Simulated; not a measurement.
# H on the Cl site in NaCl: how the atoms around it move

H on the Cl site in NaCl, a crystal with space group Fm3̄m: neutral, in a supercell of 64 atoms. The atoms were relaxed with PBE.

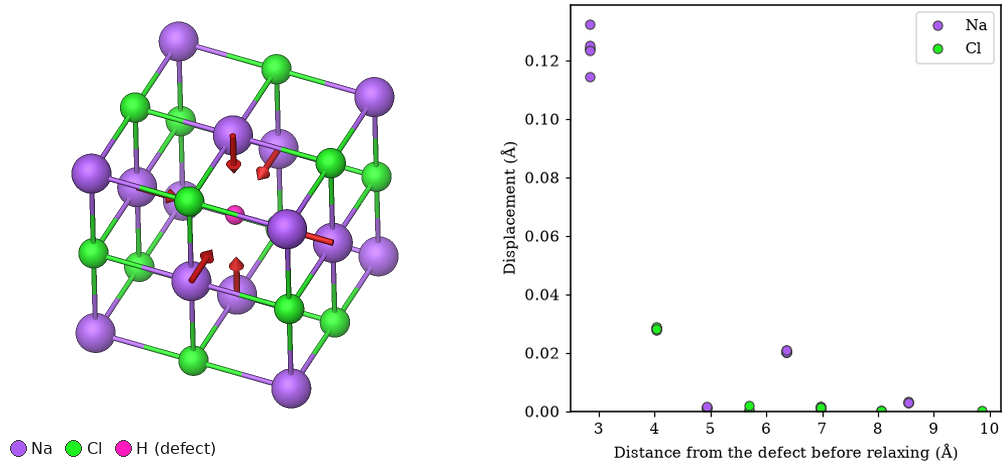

Left: the surroundings of the defect before relaxing, with arrows 11 times as long as the displacements. Right: how far each other atom moves.

The nearest neighbours of the H atom are six Na. Their distance from it shrinks from 2.85 to 2.72 Å on average. The largest displacement of another atom is 0.13 Å; beyond 5.7 Å, half the shortest distance between a defect and its periodic image, no atom moves by more than 0.03 Å.

Measured cost: 39 s on 4 threads of Arm Neoverse V2, shared host (relaxation of atoms, PBE, Na32HCl31, 64 atoms, k-mesh 1×1×1, cutoff 420 eV).
